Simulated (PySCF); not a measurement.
**C₆H₈O₃: density, localisation and related maps**

```json
{"atom": "C", "x (Å)": "2.1849", "y (Å)": "-0.7322", "z (Å)": "0.6027"}
{"atom": "C", "x (Å)": "1.1592", "y (Å)": "-0.9109", "z (Å)": "-0.2066"}
{"atom": "C", "x (Å)": "0.3534", "y (Å)": "0.2103", "z (Å)": "-0.7834"}
{"atom": "O", "x (Å)": "0.8054", "y (Å)": "1.5204", "z (Å)": "-0.4415"}
{"atom": "C", "x (Å)": "-0.3893", "y (Å)": "1.8164", "z (Å)": "0.2804"}
{"atom": "C", "x (Å)": "-1.0159", "y (Å)": "0.4712", "z (Å)": "-0.0892"}
{"atom": "C", "x (Å)": "-1.3249", "y (Å)": "-0.4492", "z (Å)": "1.0596"}
{"atom": "O", "x (Å)": "-1.0373", "y (Å)": "-0.2603", "z (Å)": "2.2088"}
{"atom": "O", "x (Å)": "-1.9720", "y (Å)": "-1.5446", "z (Å)": "0.6430"}
{"atom": "H", "x (Å)": "2.7428", "y (Å)": "-1.5576", "z (Å)": "1.0087"}
{"atom": "H", "x (Å)": "2.5015", "y (Å)": "0.2606", "z (Å)": "0.8732"}
{"atom": "H", "x (Å)": "0.8196", "y (Å)": "-1.8954", "z (Å)": "-0.5006"}
{"atom": "H", "x (Å)": "0.2691", "y (Å)": "0.0922", "z (Å)": "-1.8717"}
{"atom": "H", "x (Å)": "-0.2028", "y (Å)": "1.9272", "z (Å)": "1.3526"}
{"atom": "H", "x (Å)": "-0.8928", "y (Å)": "2.7030", "z (Å)": "-0.1118"}
{"atom": "H", "x (Å)": "-1.8614", "y (Å)": "0.5006", "z (Å)": "-0.7745"}
{"atom": "H", "x (Å)": "-2.1468", "y (Å)": "-2.1396", "z (Å)": "1.3900"}
```

Geometry: GFN2-xTB.

These are results of PBE0/def2-SVPD, SCF density, gas phase in PySCF, not measurements.

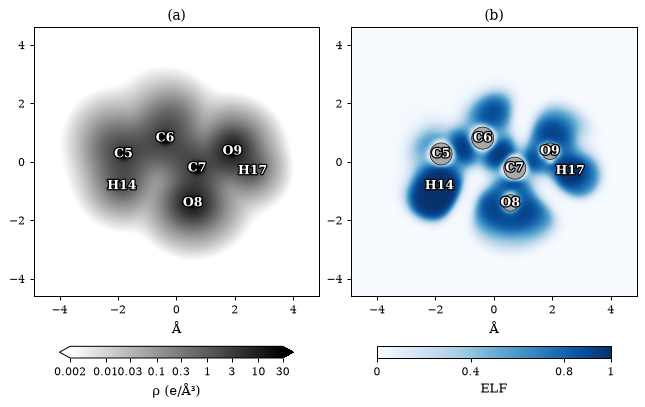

Figure 1. (a) electron density; (b) electron localisation function on the plane of atoms C6, C7 and O8. Grey discs cover the atomic cores in the ELF map.

> Read the bonding off the picture.

- The section cuts through C, O and H sites.
- C–O (1.20 Å): ρ at the midpoint is about 3.4 e/Å³; the ELF peaks at about 0.85 between the atoms: a short, multiple covalent bond.
- O–H (0.97 Å): ρ at the midpoint is about 3.7 e/Å³; the ELF climbs to about 1 towards the hydrogen, as it does in any bond to H (a covalent bond by its length).
- C–O (1.34 Å): ρ is about 2.5 e/Å³ halfway; the ELF peaks at about 0.90 between the atoms; a shared but strongly polarised pair.
- C–C (1.50 Å): ρ is about 1.8 e/Å³ halfway; the ELF peaks at about 0.95 between the atoms: a shared electron pair.
- C–H (1.09 Å): ρ at the midpoint is about 2 e/Å³; the ELF climbs to about 1 towards the hydrogen: an ordinary covalent bond to hydrogen.
- The ELF also peaks beside O8 and O9, away from the bonds: lone-pair regions.

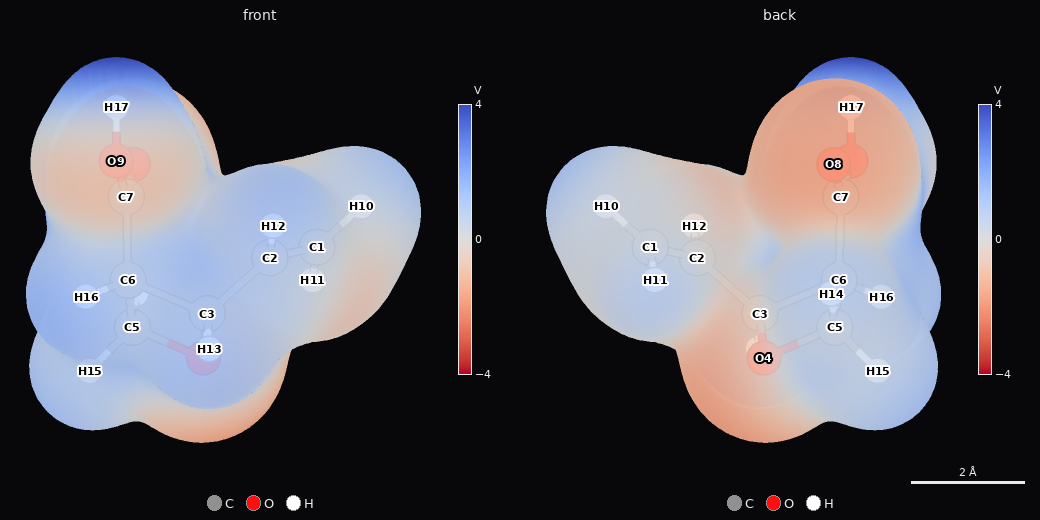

Figure 2. The molecular electrostatic potential painted on the density surface at 0.004 e/bohr³, seen from the front and from behind; red is negative and blue positive.

> Which sites attract a positive test charge, and which a negative one?

A positive charge is drawn to the negative regions and a negative charge to the positive ones. The most negative region (about −1.7 V) lies over O4 and O8, the most positive (about +3.7 V) over H17.

> What dipole moment does the calculation give?

Its dipole moment is 2.46 D.

Run time: the TDDFT PBE0/def2-SVPD run behind this (17 atoms in its input) took 58 s on one thread of Intel Xeon at 2.6 GHz, with a peak memory of 1 GiB. The host was shared with other jobs, which can slow a run.
